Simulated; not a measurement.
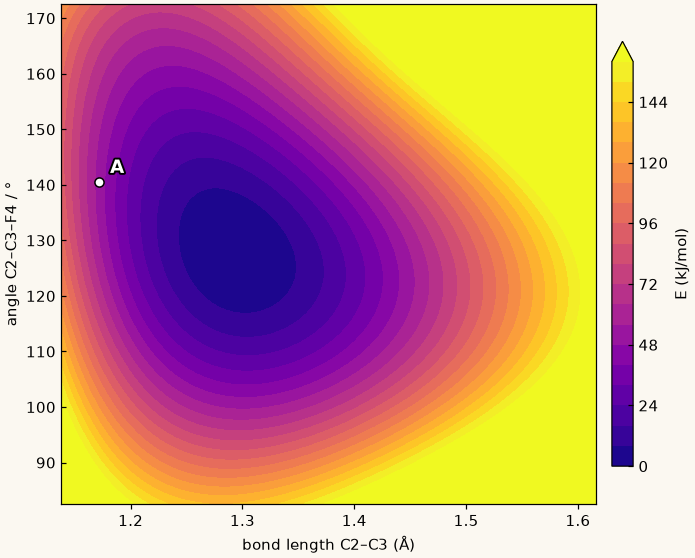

C₂HF₂, SMILES F[C+]=CF, charge +1. First axis: bond length C2–C3. Second axis: angle C2–C3–F4. Nothing is relaxed (all other coordinates rigid). The grid has 15 × 15 points. Points are written as (first, second). Energies are in kJ/mol, from the relaxed molecule at the same level. Theory: RKS PBE0-D4/def2-TZVP.

Drawn: filled contours, one colour for all values above the top of the scale, the point A. Between grid points the surface is interpolated.

### Which way does the force act at A, and how strong is it?

A, at (1.172 Å, 140.5°), is not a stationary point. The computed force is 940 kJ/mol for each Å towards larger values of bond length C2–C3 and 0.11 kJ/mol for each degree towards smaller values of angle C2–C3–F4.

Run time: the run behind this (5 atoms in its input) needed 5.7 min of wall time on one thread of Intel Xeon 6975P-C (Granite Rapids). The host was shared with other jobs. The program was a development build.
